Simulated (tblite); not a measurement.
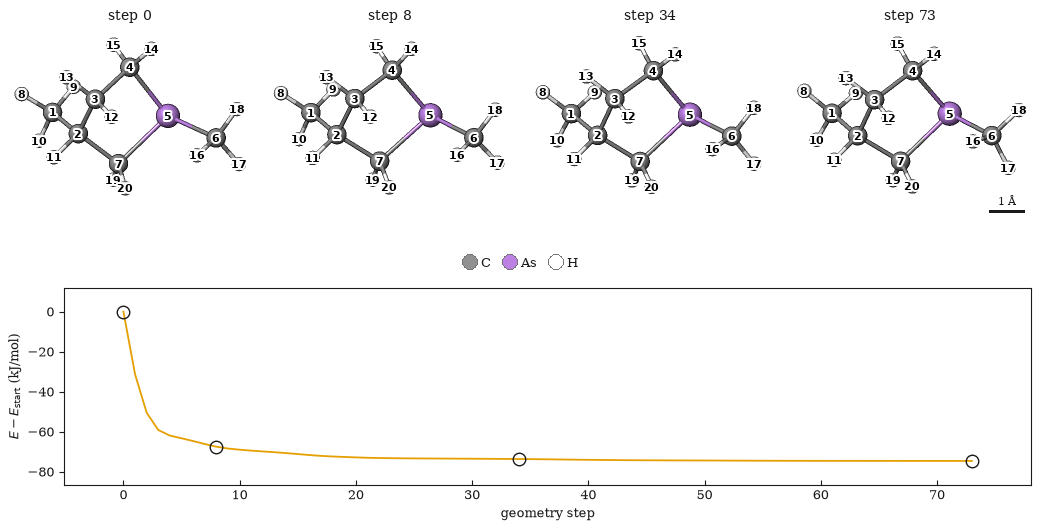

Frames of a relaxation of C6H13As, marked on the history of the run. The picture is a ball-and-stick view, seen at a tilt.

Level of theory: GFN2-xTB geometry optimisation, gas phase in tblite. 

Describe the path.

Over 73 geometry steps the energy falls by 74.6 kJ/mol. The atom that moves furthest after the best rigid fit is H16 (0.42 Å). Largest moves by element: H 0.42 Å, As 0.23 Å, C 0.15 Å. Among the contacts that change: C1–C2 1.488 → 1.525 Å, C1–H8 1.118 → 1.088 Å, C2–H11 1.122 → 1.097 Å, C4–As5 1.972 → 1.991 Å. Among the angles between lasting bonds that change: C4–As5–C6 111.0° → 97.0°, C3–C4–As5 97.2° → 106.7°, C6–As5–C7 104.9° → 97.0°. The run took 0.52 s on 1 thread of Arm Neoverse V1, with other jobs on the host. From step 0 to 8: As5 moves most (0.16 Å), energy −67.5 kJ/mol. From step 8 to 34: H atoms move most (0.21 Å), energy −6.15 kJ/mol. From step 34 to 73: H16 moves most (0.23 Å), energy −0.95 kJ/mol.

```tsv
step	E − E(0), kJ/mol
0	0.00
1	-31.26
2	-50.50
3	-59.16
4	-61.93
5	-63.27
6	-64.66
7	-66.14
8	-67.49
9	-68.41
10	-68.98
13	-70.24
17	-72.07
20	-72.83
23	-73.22
27	-73.40
30	-73.48
33	-73.60
37	-73.82
40	-74.03
43	-74.21
46	-74.29
50	-74.37
53	-74.45
56	-74.51
60	-74.55
63	-74.56
66	-74.57
70	-74.59
73	-74.60
```
